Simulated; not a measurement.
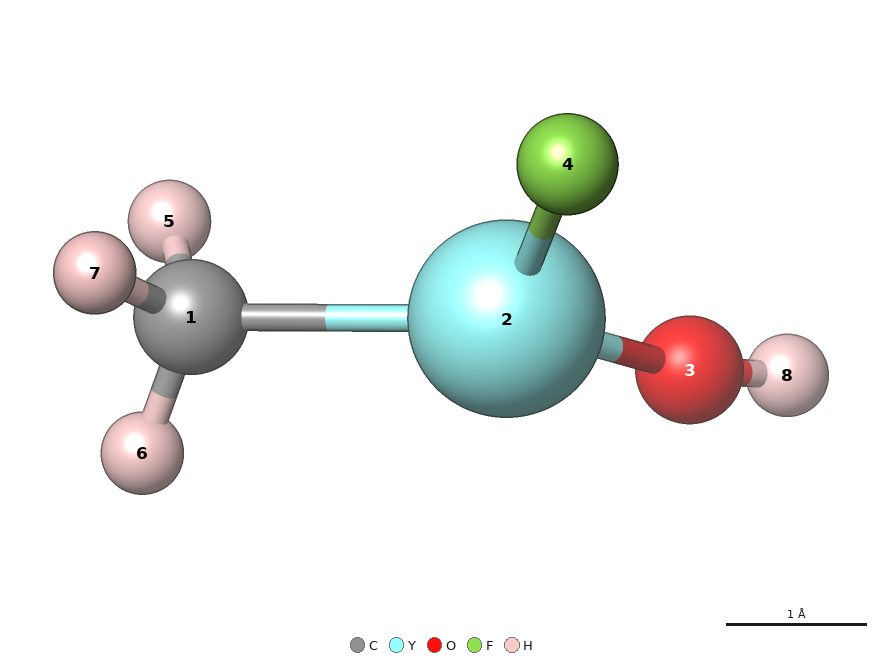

Figure made from data computed with an electronic-structure code.

Orthographic view. Distant atoms are faded towards the background colour. Charge 0, singlet. Geometry: relaxed with PBE0-D4/def2-TZVP with one coordinate held away from its value at the minimum.

Give the geometry as a Z-matrix, atoms in numerical order, with these reference atoms: 2 to 1; 3 to 2, 1; 4 to 2, 3, 1; 5 to 1, 2, 4; 6 to 1, 5, 2; 7 to 1, 6, 5; 8 to 3, 4, 2.

```
C  
Y    1   2.365
O    2   2.010   1   114.8
F    2   2.005   3   123.2   1  -151.2
H    1   1.099   2   111.0   4   100.0
H    1   1.099   5   105.3   2  -122.8
H    1   1.097   6   106.7   5   112.7
H    3   0.953   4   142.1   2   174.2
```

Timing: the run behind this (8 atoms in its input) took 13 s of wall time on 4 threads (processor not recorded). The program was a development build.
